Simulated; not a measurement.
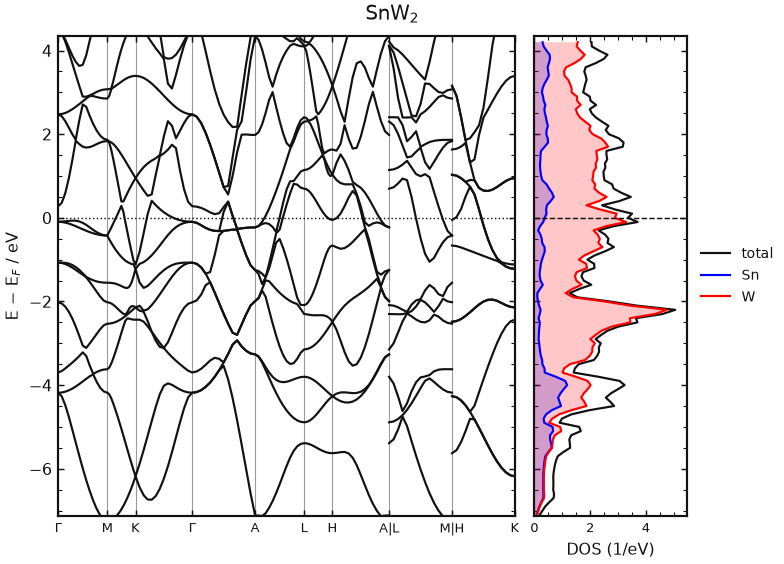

Band structure and density of states. Energies are counted from the Fermi level. The partial curves are projected on Löwdin-orthogonalised atomic shells.

Which Bravais lattice do the labels of the path belong to?

A hexagonal (primitive) lattice: the path Γ–M–K–Γ–A–L–H–A|L–M|H–K runs through the special points of its Brillouin zone.

Calculation on SnW2, space group P6/mmm, 3 atoms in the cell.

DFT PBE, scalar-relativistic, plane waves, PAW, no spin polarisation, 12×12×16 k mesh, 420 eV cutoff, Gaussian smearing of 0.1 eV.

Metal, semiconductor or insulator?

A metal: 3 bands cross the Fermi level along this path.

Which levels at K lie nearest to the Fermi level?

At K the nearest levels lie 1.12 eV below and 0.95 eV above the Fermi level.

Which states dominate at the Fermi level?

By projected weight, the states within 0.3 eV of the Fermi level are W (90 %).

Where is the tallest peak in the window, and which states make it?

The tallest peak in the window is at −2.2 eV; by projected weight it is W almost alone.

The structure is an invented one, so it need not be a known or stable phase. Spin-orbit coupling is left out, which matters for W.

Time and hardware: the PBE single point behind this (3 atoms in its input) took 57 s of wall time on one thread of Arm Neoverse V1, with a peak memory of 0.55 GiB. Command: `dft run input.yaml --threads 1 --pin off --max-ram 2560MiB --backend cpu --events-out ev --progress --plain --runs-dir out`. The host was shared with other jobs. The program was a development build.
